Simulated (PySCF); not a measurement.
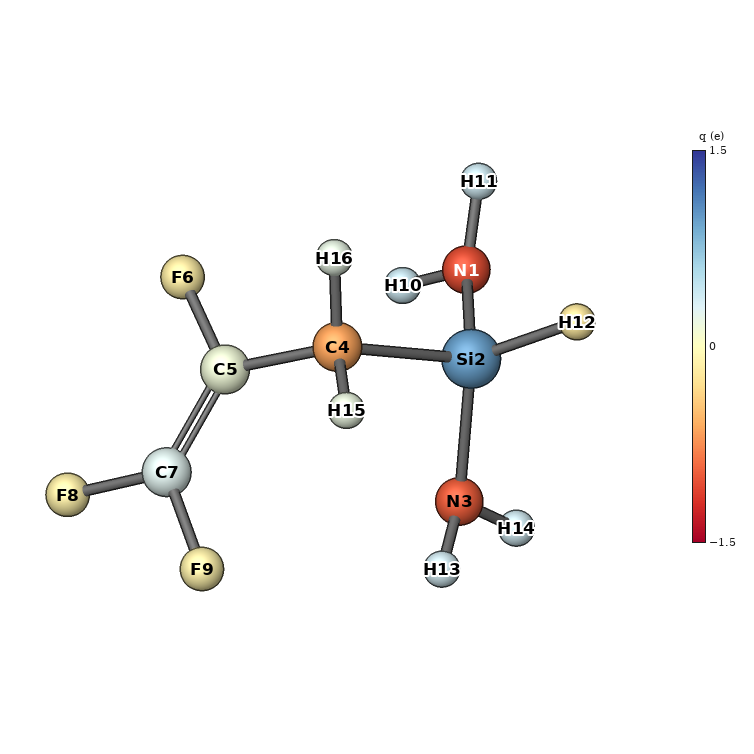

Atoms are coloured by their ESP-fitted charges. The computed structure is the end point of a GFN2-xTB optimisation. No frequency run is at hand to confirm it as a minimum. Method: PBE0/pcSseg-1, gas phase (PySCF 2.14.0).

Give the ESP-fitted charges atom by atom.

```
atom  value (e)
  N1      −1.04
 Si2       0.97
  N3      −0.97
  C4      −0.64
  C5       0.14
  F6      −0.16
  C7       0.26
  F8      −0.14
  F9      −0.13
 H10       0.41
 H11       0.38
 H12      −0.19
 H13       0.35
 H14       0.37
 H15       0.18
 H16       0.21
```

The geometry is semi-empirical. Around Si such bond lengths and angles can be off by a tenth of an ångström or more and by several degrees, and values that hang on the shape move with them.

Time and hardware: the PBE0/pcSseg-1 NMR shielding run behind this (16 atoms in its input) took 61 s of wall time on one thread of Arm Neoverse N1, with a peak memory of 0.85 GiB. The host was shared with other jobs.
